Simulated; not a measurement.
AlN₂H₈F: molecular dynamics (part 1 of 3)

System: AlN₂H₈F.
Method: RKS BLYP-D4/def2-SVP.

It belongs to a series of runs on one base structure; here: dynamics from the highest image of the converged band.

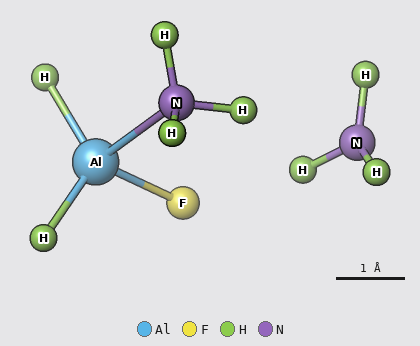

*The starting structure (ball-and-stick view, seen at a tilt). Sticks mark near contacts.*

The input
```yaml
crystal:
  periodic: [false, false, false]
  atoms:
    - { symbol: Al, position_ang: [-1.635687, 0.176257, -0.793233] }
    - { symbol: F, position_ang: [-0.231099, 0.340172, -1.787447] }
    - { symbol: H, position_ang: [-2.470905, -1.160431, -1.072337] }
    - { symbol: H, position_ang: [-2.338791, 1.56918, -0.435118] }
    - { symbol: H, position_ang: [0.416355, -0.175317, 0.715212] }
    - { symbol: "N", position_ang: [-0.607713, -0.274949, 0.944386] }
    - { symbol: H, position_ang: [1.477142, 0.228105, -0.924234] }
    - { symbol: "N", position_ang: [2.22047, 0.123314, -0.223485] }
    - { symbol: H, position_ang: [-0.761543, -1.238286, 1.277303] }
    - { symbol: H, position_ang: [-0.817443, 0.35703, 1.731208] }
    - { symbol: H, position_ang: [2.421109, -0.81677, 0.110196] }
    - { symbol: H, position_ang: [2.328205, 0.871696, 0.457546] }
basis:
  gaussian: { orbitals: def2-SVP }
hamiltonian:
  xc: blyp
  dispersion: d4
md:
  timestep: 0.5
  n_steps: 200
  ensemble: nve
  temperature: 100.0
  initial_velocities: maxwell_boltzmann
  seed: 7962
```

Hardware: 2 threads of AMD EPYC (Zen 3), 24 GiB of memory available, shared host.

Launch command:
```bash
dft run input.yaml --threads 2 --pin off --max-ram 3072MiB --backend cpu --events-out ev --progress --plain --runs-dir out
```

Output
```
Engine: dft, x86_64-unknown-linux-gnu
Functional definition: BLYP
  parameter beta = 0.0042
  parameter a = 0.04918
  parameter b = 0.132
  parameter c = 0.2533
  parameter d = 0.349
  exchange = b88_x(beta = beta)
  correlation = lyp_c(a = a, b = b, c = c, d = d)
1149 factors; their error is unknown
mean field evaluation 1: about -12404.1454 eV, gradient 8.7e1 eV
mean field evaluation 2: about -12358.1425 eV, gradient 1.6e2 eV
mean field evaluation 4: about -12418.2267 eV, gradient 1.7e1 eV
mean field evaluation 8: about -12418.7532 eV, gradient 4.5e-2 eV
mean field evaluation 16: about -12418.6973 eV, gradient 1.7e-5 eV
mean field -12418.69734157 eV, -456.3787096074 hartree, gradient 1.7e-5 eV, S^2 0.000000; 0 other end points of the search recorded, 0 dependent functions left out
the calculation of the forces begins
reference -12418.69771989 eV, -456.3787235105 hartree; 22, 22 occupied and 78, 78 virtual orbitals, 1149 factors
md step     0: t =     0.00 fs  T =   100.0 K  F+E_penalty+E_count = -12419.06210014 eV  E_kin = 0.129260 eV  conserved = -12418.93284015 eV  (27 SCF iters)
these checks for a lower state are left out or cut short: starts, cluster_reference, orbital_swaps, neighbouring_geometries, increment
1149 factors; their error is unknown
mean field -12418.69277834 eV, -456.3785419116 hartree, gradient 2.5e-5 eV, S^2 0.000000; 0 other end points of the search recorded, 0 dependent functions left out
the calculation of the forces begins
reference -12418.69315689 eV, -456.3785558233 hartree; 22, 22 occupied and 78, 78 virtual orbitals, 1149 factors
md step     1: t =     0.50 fs  T =    96.4 K  F+E_penalty+E_count = -12419.05728992 eV  E_kin = 0.124558 eV  conserved = -12418.93273158 eV  (29 SCF iters)
[... from here on the SCF iterations and repeated set-up lines of each step are left out, up to the last step ...]
md step     2: t =     1.00 fs  T =    86.6 K  F+E_penalty+E_count = -12419.04437621 eV  E_kin = 0.111923 eV  conserved = -12418.93245294 eV  (29 SCF iters)
md step     3: t =     1.50 fs  T =    74.0 K  F+E_penalty+E_count = -12419.02770525 eV  E_kin = 0.095590 eV  conserved = -12418.93211476 eV  (29 SCF iters)
md step     4: t =     2.00 fs  T =    62.4 K  F+E_penalty+E_count = -12419.01255978 eV  E_kin = 0.080713 eV  conserved = -12418.93184674 eV  (29 SCF iters)
md step     5: t =     2.50 fs  T =    55.2 K  F+E_penalty+E_count = -12419.00313449 eV  E_kin = 0.071390 eV  conserved = -12418.93174469 eV  (29 SCF iters)
md step     6: t =     3.00 fs  T =    53.5 K  F+E_penalty+E_count = -12419.00104315 eV  E_kin = 0.069212 eV  conserved = -12418.93183073 eV  (29 SCF iters)
md step     7: t =     3.50 fs  T =    56.4 K  F+E_penalty+E_count = -12419.00496106 eV  E_kin = 0.072910 eV  conserved = -12418.93205097 eV  (29 SCF iters)
md step     8: t =     4.00 fs  T =    61.2 K  F+E_penalty+E_count = -12419.01145033 eV  E_kin = 0.079143 eV  conserved = -12418.93230746 eV  (29 SCF iters)
md step     9: t =     4.50 fs  T =    65.0 K  F+E_penalty+E_count = -12419.01649077 eV  E_kin = 0.083990 eV  conserved = -12418.93250078 eV  (29 SCF iters)
md step    10: t =     5.00 fs  T =    65.4 K  F+E_penalty+E_count = -12419.01705873 eV  E_kin = 0.084498 eV  conserved = -12418.93256055 eV  (29 SCF iters)
md step    11: t =     5.50 fs  T =    61.7 K  F+E_penalty+E_count = -12419.01224331 eV  E_kin = 0.079779 eV  conserved = -12418.93246413 eV  (29 SCF iters)
md step    12: t =     6.00 fs  T =    55.2 K  F+E_penalty+E_count = -12419.00359872 eV  E_kin = 0.071355 eV  conserved = -12418.93224407 eV  (29 SCF iters)
md step    13: t =     6.50 fs  T =    48.4 K  F+E_penalty+E_count = -12418.99460435 eV  E_kin = 0.062618 eV  conserved = -12418.93198590 eV  (29 SCF iters)
md step    14: t =     7.00 fs  T =    44.5 K  F+E_penalty+E_count = -12418.98930047 eV  E_kin = 0.057497 eV  conserved = -12418.93180336 eV  (29 SCF iters)
md step    15: t =     7.50 fs  T =    45.4 K  F+E_penalty+E_count = -12418.99051676 eV  E_kin = 0.058728 eV  conserved = -12418.93178889 eV  (29 SCF iters)
md step    16: t =     8.00 fs  T =    51.4 K  F+E_penalty+E_count = -12418.99846255 eV  E_kin = 0.066501 eV  conserved = -12418.93196139 eV  (29 SCF iters)
md step    17: t =     8.50 fs  T =    60.5 K  F+E_penalty+E_count = -12419.01045612 eV  E_kin = 0.078208 eV  conserved = -12418.93224862 eV  (29 SCF iters)
md step    18: t =     9.00 fs  T =    69.3 K  F+E_penalty+E_count = -12419.02204565 eV  E_kin = 0.089525 eV  conserved = -12418.93252079 eV  (27 SCF iters)
md step    19: t =     9.50 fs  T =    74.5 K  F+E_penalty+E_count = -12419.02900213 eV  E_kin = 0.096345 eV  conserved = -12418.93265730 eV  (29 SCF iters)
md step    20: t =    10.00 fs  T =    74.7 K  F+E_penalty+E_count = -12419.02917494 eV  E_kin = 0.096569 eV  conserved = -12418.93260593 eV  (29 SCF iters)
md step    21: t =    10.50 fs  T =    70.3 K  F+E_penalty+E_count = -12419.02330235 eV  E_kin = 0.090898 eV  conserved = -12418.93240470 eV  (29 SCF iters)
md step    22: t =    11.00 fs  T =    63.7 K  F+E_penalty+E_count = -12419.01443997 eV  E_kin = 0.082283 eV  conserved = -12418.93215708 eV  (29 SCF iters)
md step    23: t =    11.50 fs  T =    57.6 K  F+E_penalty+E_count = -12419.00638300 eV  E_kin = 0.074408 eV  conserved = -12418.93197470 eV  (29 SCF iters)
md step    24: t =    12.00 fs  T =    54.2 K  F+E_penalty+E_count = -12419.00195187 eV  E_kin = 0.070031 eV  conserved = -12418.93192084 eV  (29 SCF iters)
md step    25: t =    12.50 fs  T =    54.2 K  F+E_penalty+E_count = -12419.00200217 eV  E_kin = 0.070014 eV  conserved = -12418.93198802 eV  (29 SCF iters)
md step    26: t =    13.00 fs  T =    56.8 K  F+E_penalty+E_count = -12419.00550909 eV  E_kin = 0.073391 eV  conserved = -12418.93211843 eV  (29 SCF iters)
md step    27: t =    13.50 fs  T =    60.5 K  F+E_penalty+E_count = -12419.01044111 eV  E_kin = 0.078198 eV  conserved = -12418.93224343 eV  (29 SCF iters)
md step    28: t =    14.00 fs  T =    63.8 K  F+E_penalty+E_count = -12419.01483391 eV  E_kin = 0.082521 eV  conserved = -12418.93231299 eV  (29 SCF iters)
md step    29: t =    14.50 fs  T =    66.0 K  F+E_penalty+E_count = -12419.01759969 eV  E_kin = 0.085295 eV  conserved = -12418.93230484 eV  (29 SCF iters)
md step    30: t =    15.00 fs  T =    67.1 K  F+E_penalty+E_count = -12419.01889744 eV  E_kin = 0.086675 eV  conserved = -12418.93222266 eV  (30 SCF iters)
md step    31: t =    15.50 fs  T =    68.1 K  F+E_penalty+E_count = -12419.02007410 eV  E_kin = 0.087981 eV  conserved = -12418.93209266 eV  (30 SCF iters)
md step    32: t =    16.00 fs  T =    70.6 K  F+E_penalty+E_count = -12419.02322688 eV  E_kin = 0.091266 eV  conserved = -12418.93196112 eV  (30 SCF iters)
md step    33: t =    16.50 fs  T =    76.3 K  F+E_penalty+E_count = -12419.03044876 eV  E_kin = 0.098564 eV  conserved = -12418.93188516 eV  (30 SCF iters)
md step    34: t =    17.00 fs  T =    85.9 K  F+E_penalty+E_count = -12419.04292650 eV  E_kin = 0.111016 eV  conserved = -12418.93191068 eV  (29 SCF iters)
md step    35: t =    17.50 fs  T =    99.2 K  F+E_penalty+E_count = -12419.06024461 eV  E_kin = 0.128202 eV  conserved = -12418.93204222 eV  (29 SCF iters)
md step    36: t =    18.00 fs  T =   114.6 K  F+E_penalty+E_count = -12419.08033956 eV  E_kin = 0.148111 eV  conserved = -12418.93222809 eV  (29 SCF iters)
md step    37: t =    18.50 fs  T =   129.9 K  F+E_penalty+E_count = -12419.10031934 eV  E_kin = 0.167942 eV  conserved = -12418.93237685 eV  (27 SCF iters)
md step    38: t =    19.00 fs  T =   143.5 K  F+E_penalty+E_count = -12419.11785359 eV  E_kin = 0.185443 eV  conserved = -12418.93241031 eV  (29 SCF iters)
md step    39: t =    19.50 fs  T =   154.8 K  F+E_penalty+E_count = -12419.13235640 eV  E_kin = 0.200042 eV  conserved = -12418.93231433 eV  (29 SCF iters)
md step    40: t =    20.00 fs  T =   164.8 K  F+E_penalty+E_count = -12419.14520809 eV  E_kin = 0.213057 eV  conserved = -12418.93215068 eV  (29 SCF iters)
md step    41: t =    20.50 fs  T =   175.5 K  F+E_penalty+E_count = -12419.15884657 eV  E_kin = 0.226829 eV  conserved = -12418.93201741 eV  (29 SCF iters)
md step    42: t =    21.00 fs  T =   188.2 K  F+E_penalty+E_count = -12419.17531326 eV  E_kin = 0.243327 eV  conserved = -12418.93198668 eV  (29 SCF iters)
md step    43: t =    21.50 fs  T =   203.5 K  F+E_penalty+E_count = -12419.19517009 eV  E_kin = 0.263104 eV  conserved = -12418.93206563 eV  (29 SCF iters)
md step    44: t =    22.00 fs  T =   220.6 K  F+E_penalty+E_count = -12419.21736715 eV  E_kin = 0.285161 eV  conserved = -12418.93220600 eV  (29 SCF iters)
md step    45: t =    22.50 fs  T =   238.0 K  F+E_penalty+E_count = -12419.23994435 eV  E_kin = 0.307600 eV  conserved = -12418.93234422 eV  (30 SCF iters)
md step    46: t =    23.00 fs  T =   254.2 K  F+E_penalty+E_count = -12419.26098646 eV  E_kin = 0.328549 eV  conserved = -12418.93243745 eV  (30 SCF iters)
md step    47: t =    23.50 fs  T =   268.3 K  F+E_penalty+E_count = -12419.27928600 eV  E_kin = 0.346809 eV  conserved = -12418.93247665 eV  (30 SCF iters)
md step    48: t =    24.00 fs  T =   280.1 K  F+E_penalty+E_count = -12419.29451013 eV  E_kin = 0.362034 eV  conserved = -12418.93247564 eV  (29 SCF iters, 3 dispersion substeps)
md step    49: t =    24.50 fs  T =   289.8 K  F+E_penalty+E_count = -12419.30699751 eV  E_kin = 0.374542 eV  conserved = -12418.93245565 eV  (29 SCF iters, 3 dispersion substeps)
md step    50: t =    25.00 fs  T =   297.8 K  F+E_penalty+E_count = -12419.31742077 eV  E_kin = 0.384987 eV  conserved = -12418.93243423 eV  (29 SCF iters, 3 dispersion substeps)
md step    51: t =    25.50 fs  T =   304.9 K  F+E_penalty+E_count = -12419.32648514 eV  E_kin = 0.394061 eV  conserved = -12418.93242399 eV  (29 SCF iters, 3 dispersion substeps)
md step    52: t =    26.00 fs  T =   311.2 K  F+E_penalty+E_count = -12419.33468334 eV  E_kin = 0.402243 eV  conserved = -12418.93244006 eV  (29 SCF iters, 3 dispersion substeps)
md step    53: t =    26.50 fs  T =   316.8 K  F+E_penalty+E_count = -12419.34201808 eV  E_kin = 0.409514 eV  conserved = -12418.93250363 eV  (30 SCF iters, 3 dispersion substeps)
md step    54: t =    27.00 fs  T =   321.1 K  F+E_penalty+E_count = -12419.34766259 eV  E_kin = 0.415032 eV  conserved = -12418.93263089 eV  (30 SCF iters, 3 dispersion substeps)
md step    55: t =    27.50 fs  T =   322.5 K  F+E_penalty+E_count = -12419.34973353 eV  E_kin = 0.416922 eV  conserved = -12418.93281132 eV  (30 SCF iters, 3 dispersion substeps)
md step    56: t =    28.00 fs  T =   319.1 K  F+E_penalty+E_count = -12419.34549041 eV  E_kin = 0.412495 eV  conserved = -12418.93299551 eV  (28 SCF iters, 3 dispersion substeps)
md step    57: t =    28.50 fs  T =   308.7 K  F+E_penalty+E_count = -12419.33212468 eV  E_kin = 0.399015 eV  conserved = -12418.93310988 eV  (29 SCF iters, 3 dispersion substeps)
md step    58: t =    29.00 fs  T =   290.0 K  F+E_penalty+E_count = -12419.30790525 eV  E_kin = 0.374813 eV  conserved = -12418.93309267 eV  (29 SCF iters, 3 dispersion substeps)
md step    59: t =    29.50 fs  T =   263.2 K  F+E_penalty+E_count = -12419.27313813 eV  E_kin = 0.340212 eV  conserved = -12418.93292655 eV  (29 SCF iters, 3 dispersion substeps)
md step    60: t =    30.00 fs  T =   230.4 K  F+E_penalty+E_count = -12419.23044805 eV  E_kin = 0.297801 eV  conserved = -12418.93264694 eV  (29 SCF iters, 3 dispersion substeps)
md step    61: t =    30.50 fs  T =   194.9 K  F+E_penalty+E_count = -12419.18424600 eV  E_kin = 0.251921 eV  conserved = -12418.93232465 eV  (29 SCF iters, 3 dispersion substeps)
md step    62: t =    31.00 fs  T =   160.6 K  F+E_penalty+E_count = -12419.13963558 eV  E_kin = 0.207599 eV  conserved = -12418.93203632 eV  (29 SCF iters, 3 dispersion substeps)
md step    63: t =    31.50 fs  T =   131.0 K  F+E_penalty+E_count = -12419.10121224 eV  E_kin = 0.169375 eV  conserved = -12418.93183746 eV  (29 SCF iters, 3 dispersion substeps)
md step    64: t =    32.00 fs  T =   108.6 K  F+E_penalty+E_count = -12419.07218081 eV  E_kin = 0.140433 eV  conserved = -12418.93174766 eV  (29 SCF iters, 3 dispersion substeps)
md step    65: t =    32.50 fs  T =    94.6 K  F+E_penalty+E_count = -12419.05402611 eV  E_kin = 0.122274 eV  conserved = -12418.93175238 eV  (29 SCF iters, 3 dispersion substeps)
md step    66: t =    33.00 fs  T =    88.9 K  F+E_penalty+E_count = -12419.04672201 eV  E_kin = 0.114906 eV  conserved = -12418.93181649 eV  (29 SCF iters, 3 dispersion substeps)
md step    67: t =    33.50 fs  T =    90.8 K  F+E_penalty+E_count = -12419.04927468 eV  E_kin = 0.117373 eV  conserved = -12418.93190147 eV  (30 SCF iters, 3 dispersion substeps)
md step    68: t =    34.00 fs  T =    99.3 K  F+E_penalty+E_count = -12419.06033574 eV  E_kin = 0.128358 eV  conserved = -12418.93197762 eV  (30 SCF iters, 3 dispersion substeps)
md step    69: t =    34.50 fs  T =   113.5 K  F+E_penalty+E_count = -12419.07868608 eV  E_kin = 0.146657 eV  conserved = -12418.93202951 eV  (29 SCF iters, 3 dispersion substeps)
md step    70: t =    35.00 fs  T =   132.6 K  F+E_penalty+E_count = -12419.10349188 eV  E_kin = 0.171434 eV  conserved = -12418.93205807 eV  (29 SCF iters, 3 dispersion substeps)
md step    71: t =    35.50 fs  T =   156.4 K  F+E_penalty+E_count = -12419.13429053 eV  E_kin = 0.202208 eV  conserved = -12418.93208237 eV  (29 SCF iters, 3 dispersion substeps)
md step    72: t =    36.00 fs  T =   184.5 K  F+E_penalty+E_count = -12419.17068359 eV  E_kin = 0.238546 eV  conserved = -12418.93213730 eV  (29 SCF iters, 3 dispersion substeps)
md step    73: t =    36.50 fs  T =   216.3 K  F+E_penalty+E_count = -12419.21178641 eV  E_kin = 0.279526 eV  conserved = -12418.93226088 eV  (29 SCF iters, 3 dispersion substeps)
md step    74: t =    37.00 fs  T =   250.0 K  F+E_penalty+E_count = -12419.25564741 eV  E_kin = 0.323178 eV  conserved = -12418.93246943 eV  (30 SCF iters, 3 dispersion substeps)
md step    75: t =    37.50 fs  T =   283.4 K  F+E_penalty+E_count = -12419.29900787 eV  E_kin = 0.366271 eV  conserved = -12418.93273694 eV  (30 SCF iters, 3 dispersion substeps)
md step    76: t =    38.00 fs  T =   313.1 K  F+E_penalty+E_count = -12419.33770647 eV  E_kin = 0.404710 eV  conserved = -12418.93299648 eV  (27 SCF iters, 3 dispersion substeps)
md step    77: t =    38.50 fs  T =   336.2 K  F+E_penalty+E_count = -12419.36769577 eV  E_kin = 0.434526 eV  conserved = -12418.93316944 eV  (30 SCF iters, 3 dispersion substeps)
md step    78: t =    39.00 fs  T =   350.5 K  F+E_penalty+E_count = -12419.38623677 eV  E_kin = 0.453033 eV  conserved = -12418.93320390 eV  (29 SCF iters, 3 dispersion substeps)
md step    79: t =    39.50 fs  T =   355.6 K  F+E_penalty+E_count = -12419.39269294 eV  E_kin = 0.459594 eV  conserved = -12418.93309905 eV  (29 SCF iters, 3 dispersion substeps)
md step    80: t =    40.00 fs  T =   352.5 K  F+E_penalty+E_count = -12419.38855512 eV  E_kin = 0.455653 eV  conserved = -12418.93290237 eV  (30 SCF iters, 3 dispersion substeps)
md step    81: t =    40.50 fs  T =   343.5 K  F+E_penalty+E_count = -12419.37673036 eV  E_kin = 0.444046 eV  conserved = -12418.93268432 eV  (30 SCF iters, 3 dispersion substeps)
md step    82: t =    41.00 fs  T =   331.1 K  F+E_penalty+E_count = -12419.36045913 eV  E_kin = 0.427950 eV  conserved = -12418.93250951 eV  (30 SCF iters, 3 dispersion substeps)
md step    83: t =    41.50 fs  T =   317.1 K  F+E_penalty+E_count = -12419.34231029 eV  E_kin = 0.409894 eV  conserved = -12418.93241590 eV  (30 SCF iters, 3 dispersion substeps)
md step    84: t =    42.00 fs  T =   302.6 K  F+E_penalty+E_count = -12419.32357500 eV  E_kin = 0.391165 eV  conserved = -12418.93240956 eV  (30 SCF iters, 3 dispersion substeps)
md step    85: t =    42.50 fs  T =   287.6 K  F+E_penalty+E_count = -12419.30416072 eV  E_kin = 0.371692 eV  conserved = -12418.93246870 eV  (28 SCF iters, 3 dispersion substeps)
md step    86: t =    43.00 fs  T =   271.1 K  F+E_penalty+E_count = -12419.28293598 eV  E_kin = 0.350385 eV  conserved = -12418.93255097 eV  (29 SCF iters, 3 dispersion substeps)
md step    87: t =    43.50 fs  T =   252.1 K  F+E_penalty+E_count = -12419.25841001 eV  E_kin = 0.325807 eV  conserved = -12418.93260347 eV  (29 SCF iters, 3 dispersion substeps)
md step    88: t =    44.00 fs  T =   229.8 K  F+E_penalty+E_count = -12419.22957813 eV  E_kin = 0.297000 eV  conserved = -12418.93257824 eV  (29 SCF iters, 3 dispersion substeps)
md step    89: t =    44.50 fs  T =   204.4 K  F+E_penalty+E_count = -12419.19667477 eV  E_kin = 0.264221 eV  conserved = -12418.93245367 eV  (29 SCF iters, 3 dispersion substeps)
md step    90: t =    45.00 fs  T =   177.4 K  F+E_penalty+E_count = -12419.16150355 eV  E_kin = 0.229252 eV  conserved = -12418.93225169 eV  (29 SCF iters, 3 dispersion substeps)
md step    91: t =    45.50 fs  T =   150.9 K  F+E_penalty+E_count = -12419.12708863 eV  E_kin = 0.195052 eV  conserved = -12418.93203698 eV  (29 SCF iters, 3 dispersion substeps)
md step    92: t =    46.00 fs  T =   127.5 K  F+E_penalty+E_count = -12419.09667534 eV  E_kin = 0.164786 eV  conserved = -12418.93188965 eV  (29 SCF iters, 3 dispersion substeps)
```

The BLYP-D4/def2-SVP dynamics run behind this (12 atoms in its input) took 4.5 min of wall time on 2 threads of AMD EPYC 7B13 (Zen 3). The machine was shared, so the time is rough. The program was a development build.
